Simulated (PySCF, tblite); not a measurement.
# C6H8N4, a cluster of ions as drawn: infrared bands, interaction energy, NMR shifts and core binding energies, part 2 of 4

tblite 0.8.0 and PySCF 2.14.0. Atoms count from 0, parts from 1. Earlier steps stand in the parts before.

## 5. NMR shieldings: PBE0/pcSseg-1

What the job is given:

```
{"job": {"kind": "nmr", "xc": "PBE0", "basis": "pcSseg-1"}, "charge": 0, "multiplicity": 1, "parts": [{"atoms": "0-10", "charge": 1, "multiplicity": 1}, {"atoms": "11-17", "charge": -1, "multiplicity": 1}]}
C     -0.795600    -0.867189    -0.323866
N      0.313942     0.076261    -0.300788
C      1.512795    -0.478201     0.312604
H     -0.546422    -1.798106    -0.844638
H     -1.649170    -0.404952    -0.816467
H     -1.071906    -1.111518     0.701784
H      0.527947     0.369114    -1.251410
H     -0.159568     1.376414     0.557667
H      2.304053     0.267834     0.283644
H      1.861191    -1.387451    -0.190449
H      1.295519    -0.718942     1.353231
N     -4.102421     4.689007     0.631437
C     -3.484403     3.934991     1.235053
C     -2.735818     3.000211     1.973303
C     -3.233899     2.565496     3.215615
N     -3.647262     2.202249     4.221618
C     -1.600036     2.500617     1.488370
N     -0.515897     2.177295     1.135622
```

Level: GIAO PBE0/pcSseg-1 NMR shielding, non-relativistic, gas phase.

Log:

```text
coarse grid: 15728 points
cycle   1  E = -451.6160019376  dE =  1.498e+00  |g| = 6.853e-01  |ddm| = 4.055e+00
cycle   2  E = -451.0921856844  dE =  5.238e-01  |g| = 1.687e+00  |ddm| = 2.266e+00
cycle   3  E = -451.7281316836  dE = -6.359e-01  |g| = 1.352e-01  |ddm| = 1.664e+00
cycle   4  E = -451.7315668757  dE = -3.435e-03  |g| = 7.554e-02  |ddm| = 1.824e-01
cycle   5  E = -451.7328055910  dE = -1.239e-03  |g| = 2.851e-02  |ddm| = 7.618e-02
cycle   6  E = -451.7329692608  dE = -1.637e-04  |g| = 9.885e-03  |ddm| = 2.594e-02
cycle   7  E = -451.7329901249  dE = -2.086e-05  |g| = 2.005e-03  |ddm| = 7.572e-03
cycle   8  E = -451.7329909829  dE = -8.580e-07  |g| = 5.709e-04  |ddm| = 1.759e-03
final grid: 154192 points
cycle   9  E = -451.7851428694  dE = -3.738e-05  |g| = 8.051e-03  |ddm| = 3.205e-02
cycle  10  E = -451.7851393100  dE =  3.559e-06  |g| = 9.034e-03  |ddm| = 1.392e-02
cycle  11  E = -451.7851574530  dE = -1.814e-05  |g| = 2.193e-03  |ddm| = 7.895e-03
cycle  12  E = -451.7851584720  dE = -1.019e-06  |g| = 6.636e-04  |ddm| = 1.894e-03
cycle  13  E = -451.7851585583  dE = -8.638e-08  |g| = 1.549e-04  |ddm| = 5.679e-04
cycle  14  E = -451.7851585624  dE = -4.041e-09  |g| = 6.113e-05  |ddm| = 1.404e-04
cycle  15  E = -451.7851585630  dE = -6.343e-10  |g| = 3.047e-05  |ddm| = 5.430e-05
converged SCF energy = -451.7851585630

GIAO shielding tensors (ppm)
atom      isotropic    diamagn.    paramagn.     s11        s22        s33       span
  0 C      149.046     249.593    -100.548    126.423    134.566    186.148     59.725
  1 N      220.384     321.825    -101.442    204.899    206.762    249.490     44.591
  2 C      149.013     247.303     -98.290    126.539    133.923    186.577     60.038
  3 H       29.162      31.439      -2.276     25.019     26.896     35.573     10.554
  4 H       28.901      33.044      -4.142     24.636     27.044     35.024     10.388
  5 H       29.413      33.525      -4.112     25.825     27.934     34.480      8.654
  6 H       30.824      35.246      -4.421     23.068     29.256     40.149     17.081
  7 H       15.074      28.566     -13.492      4.926      6.604     33.692     28.766
  8 H       28.925      30.092      -1.167     24.551     26.633     35.591     11.040
  9 H       29.149      30.122      -0.973     25.028     26.735     35.684     10.656
 10 H       29.430      31.366      -1.936     25.543     27.985     34.763      9.220
 11 N      -62.748     337.099    -399.847   -235.811   -175.527    223.095    458.906
 12 C       72.702     252.803    -180.102    -43.565    -31.296    292.966    336.531
 13 C      168.188     256.547     -88.359    152.826    168.921    182.817     29.991
 14 C       72.528     254.158    -181.631    -43.621    -31.559    292.763    336.385
 15 N      -62.632     337.673    -400.305   -235.318   -175.323    222.744    458.061
 16 C       15.309     266.187    -250.878    -70.258    -47.301    163.488    233.746
 17 N       34.794     333.104    -298.310    -94.936     96.370    102.947    197.884

== part 1 alone, relaxed ==
coarse grid: 8200 points
cycle   1  E = -135.3069066865  dE =  3.965e-01  |g| = 2.950e-01  |ddm| = 2.507e+00
cycle   2  E = -135.3063829918  dE =  5.237e-04  |g| = 3.421e-01  |ddm| = 5.048e-01
cycle   3  E = -135.3295032342  dE = -2.312e-02  |g| = 3.543e-02  |ddm| = 1.884e-01
cycle   4  E = -135.3297278385  dE = -2.246e-04  |g| = 8.580e-03  |ddm| = 2.760e-02
cycle   5  E = -135.3297424243  dE = -1.459e-05  |g| = 3.377e-03  |ddm| = 7.569e-03
cycle   6  E = -135.3297451835  dE = -2.759e-06  |g| = 2.069e-04  |ddm| = 2.430e-03
final grid: 76384 points
cycle   7  E = -135.3438095959  dE = -2.533e-05  |g| = 7.146e-03  |ddm| = 1.658e-02
cycle   8  E = -135.3438081951  dE =  1.401e-06  |g| = 7.632e-03  |ddm| = 9.188e-03
cycle   9  E = -135.3438219894  dE = -1.379e-05  |g| = 5.486e-04  |ddm| = 4.816e-03
cycle  10  E = -135.3438220434  dE = -5.399e-08  |g| = 1.731e-04  |ddm| = 3.566e-04
cycle  11  E = -135.3438220490  dE = -5.643e-09  |g| = 2.003e-05  |ddm| = 9.047e-05
cycle  12  E = -135.3438220491  dE = -8.390e-11  |g| = 2.154e-06  |ddm| = 1.624e-05
converged SCF energy = -135.3438220491

GIAO shielding tensors (ppm)
atom      isotropic    diamagn.    paramagn.     s11        s22        s33       span
  0 C      147.762     248.321    -100.559    122.983    130.816    189.487     66.504
  1 N      212.829     320.420    -107.591    210.472    213.580    214.435      3.964
  2 C      147.749     248.315    -100.566    123.016    130.730    189.500     66.484
  3 H       28.362      28.950      -0.588     24.531     26.230     34.325      9.794
  4 H       28.115      27.650       0.465     23.746     25.369     35.230     11.484
  5 H       28.367      28.959      -0.592     24.533     26.238     34.331      9.798
  6 H       26.942      30.061      -3.120     19.832     23.688     37.306     17.474
  7 H       26.942      30.065      -3.123     19.831     23.690     37.306     17.475
  8 H       28.117      27.652       0.465     23.745     25.373     35.233     11.489
  9 H       28.361      28.949      -0.587     24.532     26.225     34.327      9.795
 10 H       28.362      28.950      -0.588     24.532     26.230     34.323      9.791

== part 2 alone, relaxed ==
coarse grid: 7536 points
cycle   1  E = -316.1631378239  dE =  1.154e+00  |g| = 6.564e-01  |ddm| = 3.100e+00
cycle   2  E = -315.6850580205  dE =  4.781e-01  |g| = 1.637e+00  |ddm| = 2.296e+00
cycle   3  E = -316.2587319905  dE = -5.737e-01  |g| = 1.118e-01  |ddm| = 1.586e+00
cycle   4  E = -316.2617418747  dE = -3.010e-03  |g| = 3.509e-02  |ddm| = 1.283e-01
cycle   5  E = -316.2620157968  dE = -2.739e-04  |g| = 9.628e-03  |ddm| = 3.723e-02
cycle   6  E = -316.2620357391  dE = -1.994e-05  |g| = 9.377e-04  |ddm| = 6.534e-03
cycle   7  E = -316.2620359565  dE = -2.175e-07  |g| = 1.775e-04  |ddm| = 1.119e-03
final grid: 77808 points
cycle   8  E = -316.3004129641  dE = -1.349e-05  |g| = 3.351e-03  |ddm| = 2.300e-02
cycle   9  E = -316.3004137881  dE = -8.240e-07  |g| = 2.971e-03  |ddm| = 7.636e-03
cycle  10  E = -316.3004150255  dE = -1.237e-06  |g| = 1.588e-03  |ddm| = 3.478e-03
cycle  11  E = -316.3004155771  dE = -5.517e-07  |g| = 1.437e-04  |ddm| = 1.247e-03
cycle  12  E = -316.3004155814  dE = -4.231e-09  |g| = 5.011e-05  |ddm| = 1.418e-04
cycle  13  E = -316.3004155818  dE = -3.860e-10  |g| = 2.857e-05  |ddm| = 5.487e-05
converged SCF energy = -316.3004155818

GIAO shielding tensors (ppm)
atom      isotropic    diamagn.    paramagn.     s11        s22        s33       span
  0 N      -38.120     343.287    -381.406   -205.248    -93.435    184.324    389.572
  1 C       57.809     254.384    -196.576    -62.263    -45.841    281.531    343.794
  2 C      186.455     258.144     -71.689    171.443    193.872    194.050     22.607
  3 C       57.820     254.381    -196.562    -62.247    -45.825    281.531    343.778
  4 N      -38.099     343.288    -381.387   -205.254    -93.356    184.312    389.566
  5 C       57.810     254.383    -196.573    -62.257    -45.837    281.525    343.782
  6 N      -38.142     343.287    -381.429   -205.273    -93.472    184.319    389.592
```

Wall time 44 s (1 thread of Arm Neoverse V2, shared host); peak memory 0.95 GiB.

Shifts follow as δ = σ(reference) − σ, with reference shieldings (ppm) from runs at the same level and on the same kind of geometry: ¹H TMS 31.72, ¹³C TMS 186.9, ¹⁵N NH3 267.7. The references are single molecules in the gas phase, so shifts against H2O, NH3, PH3, H3PO4 or CFCl3 are not on the usual liquid scales and can be off by tens of ppm. Each atom is listed at this fixed geometry, with no averaging over motion; a spectrum would average atoms that exchange fast.

```csv
atoms,σ (ppm),δ (ppm)
C16,15.3,171.6
C14,72.5,114.4
C12,72.7,114.2
C2,149.0,37.9
C0,149.0,37.9
C13,168.2,18.7
H7,15.07,16.64
H4,28.90,2.82
H8,28.92,2.79
H9,29.15,2.57
H3,29.16,2.55
H5,29.41,2.30
H10,29.43,2.29
H6,30.82,0.89
N11,-62.7,330.5
N15,-62.6,330.4
N17,34.8,232.9
N1,220.4,47.3
```

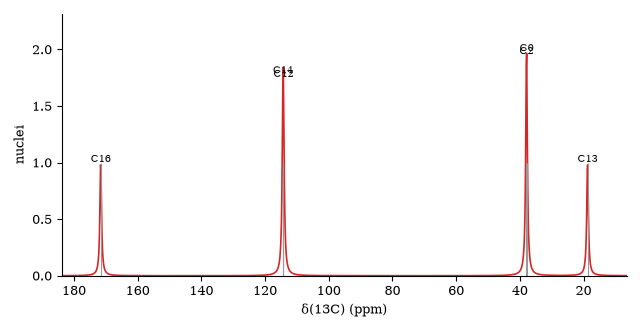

¹³C lines at the computed shifts, without couplings. Lines are broadened to a width of 0.61 ppm (Lorentzian).

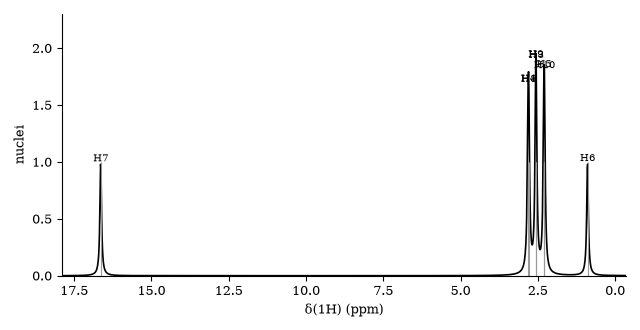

¹H lines at the computed shifts, without couplings. Lines are broadened to a width of 0.06 ppm (Lorentzian).

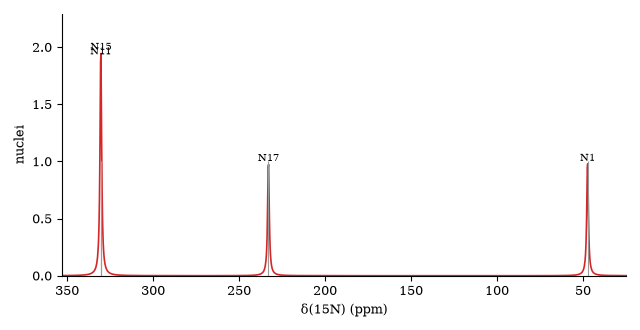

¹⁵N lines at the computed shifts, without couplings. Lines are broadened to a width of 1 ppm (Lorentzian).

The run also stored atomic charges by several schemes (e):

```csv
atoms,Mulliken,IAO,Hirshfeld,ESP fit
C0,-0.13,-0.32,-0.06,-0.39
N1,-0.59,-0.35,-0.09,0.11
C2,-0.13,-0.31,-0.06,-0.31
N11,-0.25,-0.25,-0.23,-0.52
C12,0.20,0.15,0.07,0.65
C13,-0.36,-0.26,-0.04,-0.91
C14,0.20,0.15,0.07,0.67
N15,-0.25,-0.25,-0.23,-0.53
C16,0.43,0.29,0.16,0.65
N17,-0.36,-0.30,-0.14,-0.44
```

IAO charges:

C0 -0.32; N1 -0.35; C2 -0.31; H3 0.13; H4 0.16; H5 0.15; H6 0.26; H7 0.28; H8 0.16; H9 0.13; H10 0.15; N11 -0.25; C12 0.15; C13 -0.26; C14 0.15; N15 -0.25; C16 0.29; N17 -0.30

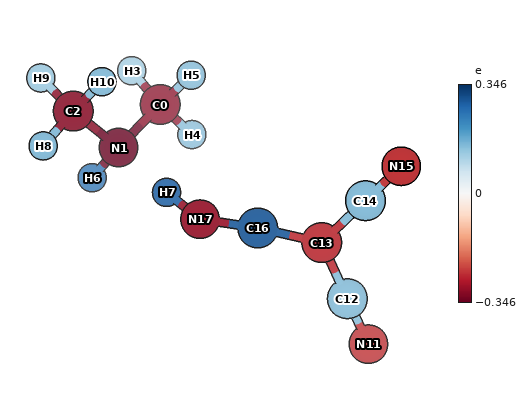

IAO charges, as colours on the atoms.

Mayer bond orders: C0–N1 0.95, N1–C2 0.95, N11–C12 3.02, C12–C13 1.04, C13–C14 1.04, C14–N15 3.02, C13–C16 1.42, C16–N17 2.32.

## 6. Core-electron binding energies: SCAN, X2C

Settings changed since step 5:

```diff
@@ -1,2 +1,2 @@
-{"job": {"kind": "nmr", "xc": "PBE0", "basis": "pcSseg-1"}, "charge": 0, "multiplicity": 1, "parts": [{"atoms": "0-10", "charge": 1, "multiplicity": 1}, {"atoms": "11-17", "charge": -1, "multiplicity": 1}]}
+{"job": {"kind": "xps", "holes": 4}, "charge": 0, "multiplicity": 1, "parts": [{"atoms": "0-10", "charge": 1, "multiplicity": 1}, {"atoms": "11-17", "charge": -1, "multiplicity": 1}]}
 C     -0.795600    -0.867189    -0.323866
```

With the program's defaults for keys left out, this is: delta-SCF UKS SCAN, pcX-2 on the ionised atom, pcseg-1 elsewhere, spin-free X2C.

Log:

```text
ground state, core basis on atom 0 (C), 211 functions
  cycle   1  E = -452.15358427  |g| = 6.93e-01
  cycle   2  E = -451.47658301  |g| = 1.79e+00
  cycle   3  E = -452.24626374  |g| = 3.23e-01
  cycle   4  E = -452.27116427  |g| = 8.14e-02
  cycle   5  E = -452.27233711  |g| = 4.49e-02
  cycle   6  E = -452.27278750  |g| = 2.12e-02
  cycle   7  E = -452.27289373  |g| = 6.77e-03
  cycle   8  E = -452.27290414  |g| = 1.96e-03
  cycle   9  E = -452.27290475  |g| = 3.43e-04
  E(ground) = -452.29596291 Eh
hole in C 1s of atom 0
  cycle   1  E = -440.96835388  |g| = 1.50e+00
  cycle   2  E = -437.10025310  |g| = 2.56e+00
  cycle   3  E = -440.63412613  |g| = 1.18e+00
  cycle   4  E = -441.40323089  |g| = 5.17e-01
  cycle   5  E = -441.47060311  |g| = 3.34e-01
  cycle   6  E = -441.49155851  |g| = 2.55e-01
  cycle   7  E = -441.51913652  |g| = 6.95e-02
  cycle   8  E = -441.52097054  |g| = 3.14e-02
  cycle   9  E = -441.52134127  |g| = 1.25e-02
  cycle  10  E = -441.52142523  |g| = 5.74e-03
  cycle  11  E = -441.52144860  |g| = 2.00e-03
  cycle  12  E = -441.52145118  |g| = 1.77e-03
  cycle  13  E = -441.52145276  |g| = 9.70e-04
  cycle  14  E = -441.52145211  |g| = 2.52e-04
  E(ion) = -441.54323240 Eh   <S^2> = 0.7703   hole on atom = 1.000   binding energy = 292.597 eV
ground state, core basis on atom 1 (N), 211 functions
  cycle   1  E = -452.28423256  |g| = 7.44e-02
  cycle   2  E = -452.28418757  |g| = 2.46e-02
  cycle   3  E = -452.28417112  |g| = 2.62e-02
  cycle   4  E = -452.28431687  |g| = 7.17e-03
  cycle   5  E = -452.28432863  |g| = 1.41e-03
  cycle   6  E = -452.28433064  |g| = 5.20e-04
  cycle   7  E = -452.28433000  |g| = 2.47e-04
  E(ground) = -452.30605052 Eh
hole in N 1s of atom 1
  cycle   1  E = -436.63995569  |g| = 1.87e+00
  cycle   2  E = -427.68274661  |g| = 3.49e+00
  cycle   3  E = -423.19899434  |g| = 2.92e+00
  cycle   4  E = -437.22294229  |g| = 4.82e-01
  cycle   5  E = -437.01416094  |g| = 8.43e-01
  cycle   6  E = -437.31741834  |g| = 2.46e-01
  cycle   7  E = -437.33933032  |g| = 1.19e-01
  cycle   8  E = -437.34653100  |g| = 3.60e-02
  cycle   9  E = -437.34706734  |g| = 1.33e-02
  cycle  10  E = -437.34714281  |g| = 5.83e-03
  cycle  11  E = -437.34715909  |g| = 2.01e-03
  cycle  12  E = -437.34716021  |g| = 1.76e-03
  cycle  13  E = -437.34716133  |g| = 7.65e-04
  cycle  14  E = -437.34716176  |g| = 2.97e-04
  E(ion) = -437.36748816 Eh   <S^2> = 0.7655   hole on atom = 1.000   binding energy = 406.499 eV
ground state, core basis on atom 16 (C), 211 functions
  cycle   1  E = -452.27850531  |g| = 5.86e-02
  cycle   2  E = -452.27823368  |g| = 3.91e-02
  cycle   3  E = -452.27788756  |g| = 5.42e-02
  cycle   4  E = -452.27858728  |g| = 7.24e-03
  cycle   5  E = -452.27859741  |g| = 2.38e-03
  cycle   6  E = -452.27859931  |g| = 9.39e-04
  cycle   7  E = -452.27859937  |g| = 2.02e-04
  E(ground) = -452.30360221 Eh
hole in C 1s of atom 16
  cycle   1  E = -440.91641525  |g| = 1.51e+00
  cycle   2  E = -437.55936476  |g| = 2.70e+00
  cycle   3  E = -440.68244603  |g| = 1.19e+00
  cycle   4  E = -441.15984474  |g| = 8.09e-01
  cycle   5  E = -441.36787343  |g| = 4.79e-01
  cycle   6  E = -441.47984625  |g| = 2.03e-01
  cycle   7  E = -441.49459460  |g| = 1.40e-01
  cycle   8  E = -441.50358623  |g| = 4.86e-02
  cycle   9  E = -441.50482265  |g| = 1.14e-02
  cycle  10  E = -441.50503632  |g| = 6.97e-03
  cycle  11  E = -441.50516364  |g| = 5.05e-03
  cycle  12  E = -441.50523648  |g| = 3.07e-03
  cycle  13  E = -441.50524805  |g| = 1.36e-03
  cycle  14  E = -441.50524994  |g| = 1.61e-03
  cycle  15  E = -441.50525161  |g| = 7.36e-04
  cycle  16  E = -441.50525450  |g| = 4.66e-04
  E(ion) = -441.52855559 Eh   <S^2> = 0.8672   hole on atom = 1.000   binding energy = 293.204 eV
ground state, core basis on atom 17 (N), 211 functions
  cycle   1  E = -452.28726089  |g| = 7.69e-02
  cycle   2  E = -452.28632267  |g| = 7.16e-02
  cycle   3  E = -452.28617385  |g| = 7.55e-02
  cycle   4  E = -452.28733564  |g| = 2.16e-02
  cycle   5  E = -452.28744383  |g| = 4.46e-03
  cycle   6  E = -452.28744736  |g| = 8.94e-04
  cycle   7  E = -452.28745064  |g| = 1.86e-04
  E(ground) = -452.30904348 Eh
hole in N 1s of atom 17
  cycle   1  E = -436.64269741  |g| = 1.86e+00
  cycle   2  E = -433.16256760  |g| = 2.80e+00
  cycle   3  E = -436.26322915  |g| = 1.37e+00
  cycle   4  E = -437.03615479  |g| = 8.75e-01
  cycle   5  E = -437.20757230  |g| = 5.55e-01
  cycle   6  E = -437.36145554  |g| = 1.46e-01
  cycle   7  E = -437.36967208  |g| = 3.45e-02
  cycle   8  E = -437.37018942  |g| = 1.10e-02
  cycle   9  E = -437.37019438  |g| = 1.09e-02
  cycle  10  E = -437.37024852  |g| = 3.09e-03
  cycle  11  E = -437.37025193  |g| = 1.30e-03
  cycle  12  E = -437.37025332  |g| = 7.01e-04
  cycle  13  E = -437.37025342  |g| = 3.81e-04
  E(ion) = -437.39149286 Eh   <S^2> = 0.7758   hole on atom = 1.000   binding energy = 405.927 eV

== part 1 alone, relaxed ==
ground state, core basis on atom 0 (C), 113 functions
  cycle   1  E = -135.47764695  |g| = 3.16e-01
  cycle   2  E = -135.47273805  |g| = 3.62e-01
  cycle   3  E = -135.50218700  |g| = 5.81e-02
  cycle   4  E = -135.50280013  |g| = 1.93e-02
  cycle   5  E = -135.50287894  |g| = 6.05e-03
  cycle   6  E = -135.50288800  |g| = 3.91e-04
  E(ground) = -135.50968518 Eh
hole in C 1s of atom 0
  cycle   1  E = -124.01441424  |g| = 1.50e+00
  cycle   2  E = -123.38027828  |g| = 1.78e+00
  cycle   3  E = -124.51152990  |g| = 3.24e-01
  cycle   4  E = -124.54946641  |g| = 9.55e-02
  cycle   5  E = -124.55328246  |g| = 3.52e-02
  cycle   6  E = -124.55385169  |g| = 5.77e-03
  cycle   7  E = -124.55387176  |g| = 3.19e-03
  cycle   8  E = -124.55387755  |g| = 1.86e-03
  cycle   9  E = -124.55388021  |g| = 8.04e-04
  cycle  10  E = -124.55388085  |g| = 1.13e-04
  E(ion) = -124.55946337 Eh   <S^2> = 0.7681   hole on atom = 1.000   binding energy = 297.971 eV
ground state, core basis on atom 1 (N), 113 functions
  cycle   1  E = -135.51583749  |g| = 7.36e-02
  cycle   2  E = -135.51582094  |g| = 1.93e-02
  cycle   3  E = -135.51582286  |g| = 1.92e-02
  cycle   4  E = -135.51591405  |g| = 1.29e-03
  cycle   5  E = -135.51591348  |g| = 4.04e-04
  E(ground) = -135.52068926 Eh
hole in N 1s of atom 1
  cycle   1  E = -119.59301220  |g| = 1.86e+00
  cycle   2  E = -118.96350897  |g| = 2.08e+00
  cycle   3  E = -120.22531796  |g| = 3.78e-01
  cycle   4  E = -120.27007716  |g| = 5.68e-02
  cycle   5  E = -120.27124499  |g| = 1.57e-02
  cycle   6  E = -120.27133829  |g| = 7.29e-03
  cycle   7  E = -120.27136552  |g| = 1.62e-03
  cycle   8  E = -120.27136737  |g| = 5.56e-04
  cycle   9  E = -120.27136774  |g| = 1.16e-04
  E(ion) = -120.27405266 Eh   <S^2> = 0.7657   hole on atom = 1.000   binding energy = 414.882 eV

== part 2 alone, relaxed ==
ground state, core basis on atom 5 (C), 129 functions
  cycle   1  E = -316.56117762  |g| = 6.41e-01
  cycle   2  E = -316.03441337  |g| = 1.65e+00
  cycle   3  E = -316.63311382  |g| = 2.94e-01
  cycle   4  E = -316.65592045  |g| = 2.94e-02
  cycle   5  E = -316.65606836  |g| = 1.66e-02
  cycle   6  E = -316.65612925  |g| = 6.08e-03
  cycle   7  E = -316.65612994  |g| = 5.75e-03
  cycle   8  E = -316.65613837  |g| = 5.49e-04
  cycle   9  E = -316.65613779  |g| = 1.80e-04
  E(ground) = -316.67273240 Eh
hole in C 1s of atom 5
  cycle   1  E = -305.52601141  |g| = 1.51e+00
  cycle   2  E = -300.75489814  |g| = 2.89e+00
  cycle   3  E = -304.46813169  |g| = 1.66e+00
  cycle   4  E = -305.97473938  |g| = 5.25e-01
  cycle   5  E = -306.04401291  |g| = 3.23e-01
  cycle   6  E = -306.07696977  |g| = 1.30e-01
  cycle   7  E = -306.08547090  |g| = 5.06e-02
  cycle   8  E = -306.08669440  |g| = 1.69e-02
  cycle   9  E = -306.08688206  |g| = 7.56e-03
  cycle  10  E = -306.08694364  |g| = 4.44e-03
  cycle  11  E = -306.08697443  |g| = 6.45e-03
  cycle  12  E = -306.08700725  |g| = 1.53e-03
  cycle  13  E = -306.08701111  |g| = 4.73e-04
  E(ion) = -306.10151983 Eh   <S^2> = 0.8066   hole on atom = 1.000   binding energy = 287.657 eV
ground state, core basis on atom 6 (N), 129 functions
  cycle   1  E = -316.66593240  |g| = 7.64e-02
  cycle   2  E = -316.66498167  |g| = 7.24e-02
  cycle   3  E = -316.66472529  |g| = 7.93e-02
  cycle   4  E = -316.66603593  |g| = 1.69e-02
  cycle   5  E = -316.66609759  |g| = 5.52e-03
  cycle   6  E = -316.66610425  |g| = 4.17e-04
  E(ground) = -316.67880627 Eh
hole in N 1s of atom 6
  cycle   1  E = -301.24310578  |g| = 1.85e+00
  cycle   2  E = -297.92429056  |g| = 2.72e+00
  cycle   3  E = -301.19923333  |g| = 1.14e+00
  cycle   4  E = -301.56396611  |g| = 9.63e-01
  cycle   5  E = -301.84426264  |g| = 4.84e-01
  cycle   6  E = -301.95320955  |g| = 1.67e-01
  cycle   7  E = -301.96414439  |g| = 3.33e-02
  cycle   8  E = -301.96465416  |g| = 9.56e-03
  cycle   9  E = -301.96470217  |g| = 6.54e-03
  cycle  10  E = -301.96471884  |g| = 5.30e-03
  cycle  11  E = -301.96473553  |g| = 2.46e-03
  cycle  12  E = -301.96474179  |g| = 6.71e-04
  cycle  13  E = -301.96474179  |g| = 2.56e-04
  E(ion) = -301.97709112 Eh   <S^2> = 0.7944   hole on atom = 1.000   binding energy = 400.054 eV
```

It took 98 s on 1 thread of Arm Neoverse V2, shared host; peak memory 0.57 GiB.

The holes in one table. −ε is the ground-state orbital energy:

```csv
hole,stands for,ΔSCF (eV),−ε (eV),⟨S²⟩
C1s on C0,C0,292.60,275.3,0.770
N1s on N1,N1,406.50,387.6,0.765
C1s on C16,C16,293.20 (doubtful),276.8,0.867
N1s on N17,N17,405.93,387.5,0.776
```

Doubtful: the ion did not converge, its hole moved, or its ⟨S²⟩ is well above 0.75.

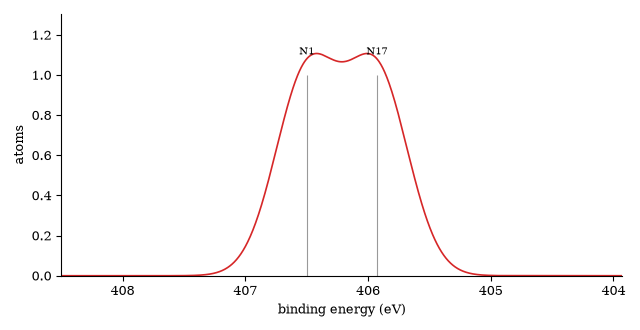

The N1s photoelectron lines, weighted by the number of atoms. Only 2 of the 4 N atoms are covered by sound results. Lines are broadened to a width of 0.60 eV (Gaussian).

(Part 2 of 4 ends here.)
